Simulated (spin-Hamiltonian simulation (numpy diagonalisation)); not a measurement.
# Energy levels of Fe³⁺ in a magnetic field

Levels of a spin Hamiltonian for Fe³⁺ with the field along y. Spin S = 5/2; g = 2.0076, 2.0061 and 2.0105 along x, y and z; D = 3950 MHz; E = 1320 MHz.

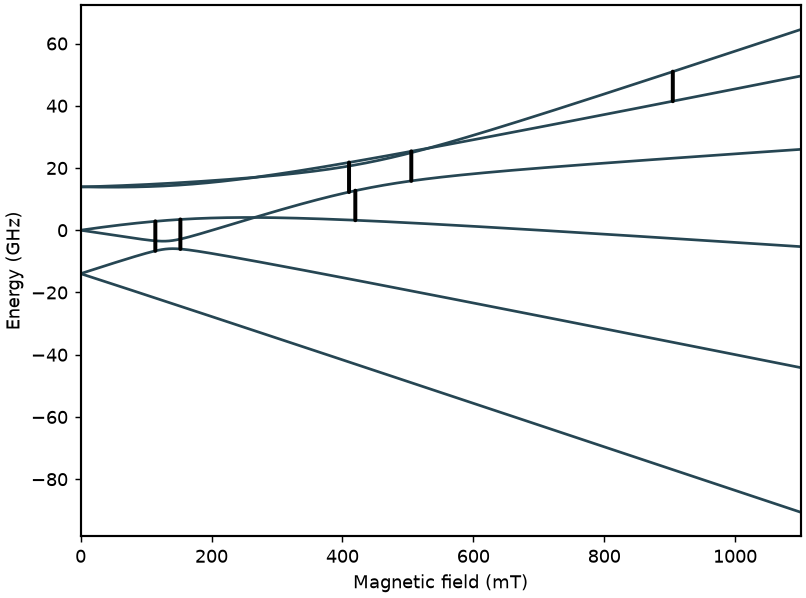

The diagram has 6 levels: 2S + 1 = 6 for the electron spin; the nucleus is left out. At zero field they fall into three groups between 0 and 27900 MHz above the lowest. The splitting is the zero-field splitting of the electron spin. Short strokes mark the allowed transitions at 9.5 GHz: 114.2 mT, 152.4 mT, 410.1 mT, 419.7 mT, 505.2 mT and 904.8 mT. Several levels cross or nearly cross as the Zeeman energy overtakes the zero-field splitting.

Unless a measurement is named, the values are calculated.
